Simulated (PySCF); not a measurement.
Atomic calculation for Rn³⁺

- system: Rn³⁺, configuration 1s2 2s2 2p6 3s2 3p6 3d10 4s2 4p6 4d10 4f14 5s2 5p6 5d10 6s2 6p3, multiplicity 4.
- method: unrestricted TPSSh, aug-cc-pwCVTZ-DK3 plus 1 even-tempered diffuse shell per l, spin-free X2C-1e, Gaussian nucleus (PySCF)

### Input file
```python
from pyscf import gto, scf, dft, mp, cc
import basis_set_exchange as bse
mol = gto.M(atom="Rn 0 0 0", charge=3, spin=3, symmetry="D2h",
            basis=gto.basis.parse(bse.get_basis("aug-cc-pwCVTZ-DK3", elements=["Rn"], fmt="nwchem", header=False, augment_diffuse=1)),
            nucmod="G")
mf = dft.UKS(mol, xc="TPSSH").sfx2c1e()
mf.irrep_nelec = {'Ag': (12, 12), 'B1g': (3, 3), 'B2g': (3, 3), 'B3g': (3, 3), 'Au': (1, 1), 'B1u': (7, 6), 'B2u': (7, 6), 'B3u': (7, 6)}
mf.kernel()
```

The script is an equivalent of what the driver set up; the driver started from orbitals of its own, so the log can be shorter than this script's would be, and it computed the properties (radii, ⟨L²⟩, response) afterwards. It held the occupations shell by shell, which the script's counts by irreducible representation don't always enforce.

Hardware: 1 thread of Arm Neoverse N1, 15 GiB of memory available, shared host.

Launched within a batch (the task file carries these settings):
```bash
OMP_NUM_THREADS=1 python <driver script> TASK.json OUT
```

### Output (extracts)
```
damping factor = 0
level_shift factor = 0
DIIS = <class 'pyscf.scf.diis.CDIIS'>
diis_start_cycle = 1
diis_space = 10
diis_damp = 0
SCF conv_tol = 1e-09
SCF conv_tol_grad = None
number electrons alpha = 43  beta = 40
XC functionals = TPSSH
    V. N. Staroverov, G. E. Scuseria, J. Tao, and J. P. Perdew.,  J. Chem. Phys. 119, 12129 (2003)
cycle= 1 E= -23556.6806092069  delta_E= -0.0142  |g|= 0.191  |ddm|= 1.19
cycle= 2 E= -23556.6812154292  delta_E= -0.000606  |g|= 0.123  |ddm|= 0.291
cycle= 3 E= -23556.68188793  delta_E= -0.000673  |g|= 0.012  |ddm|= 0.0986
cycle= 4 E= -23556.6819028318  delta_E= -1.49e-05  |g|= 0.000223  |ddm|= 0.0144
cycle= 5 E= -23556.6819028421  delta_E= -1.03e-08  |g|= 1.89e-05  |ddm|= 0.000589
cycle= 6 E= -23556.6819028422  delta_E= -7.28e-11  |g|= 7.79e-07  |ddm|= 8.93e-05
converged SCF energy = -23556.6819028422  <S^2> = 3.7512398  2S+1 = 4.0006198
```

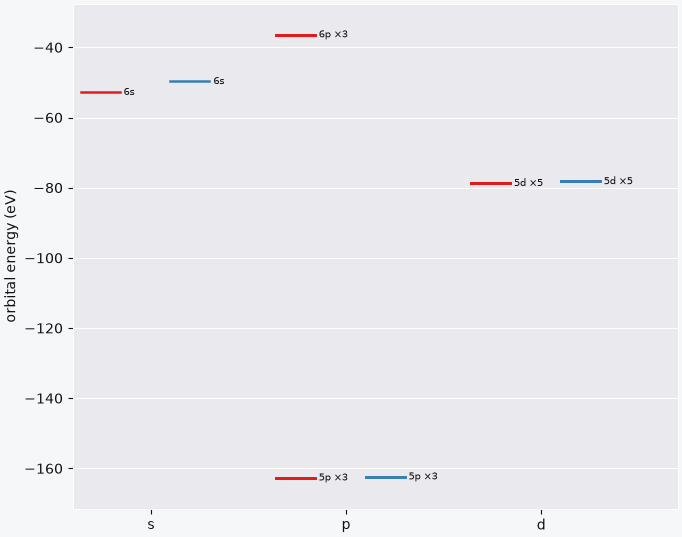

Figure 1. Orbital energies of the mean field, from the top down to −162.7 eV, by angular momentum, α spin at the left of each column and β at the right; ×n counts the orbitals under one label. The highest filled orbital is 6p α at −36.4 eV, the lowest empty one p β at −32.5 eV.

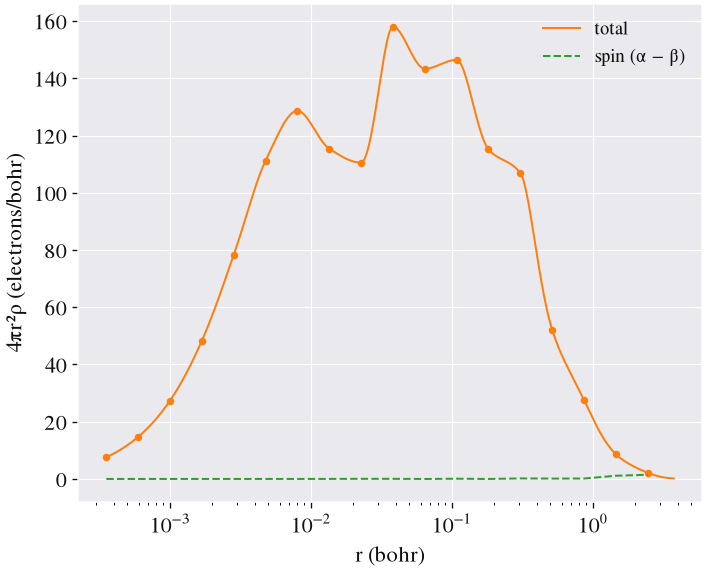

Figure 2. Spherically averaged radial density 4πr²ρ of the mean field and its spin part; markers are the stored points, which are sparse, and the line is a monotone interpolation between them. The largest stored value is 158 electrons/bohr at r = 0.038 bohr. Root-mean-square radii of the shells: 4f 0.443, 5s 0.816, 5p 0.921, 5d 1.14, 6s 1.89, 6p 2.27 bohr.

### Key numbers

- outcome: converged
- total energy: −23556.6819 hartree
- ⟨S²⟩: 3.751
- static polarisability: 11.1 bohr³
- C₆ of the like pair: 81.2 hartree bohr⁶
- SCF iterations: 6
- wall time: 4.4 min

### Notes

Radii and densities are those of the two-component orbitals, without the picture-change correction, so the innermost s shells come out slightly too small (about 1 % for 1s near Z = 40, more for heavier atoms).
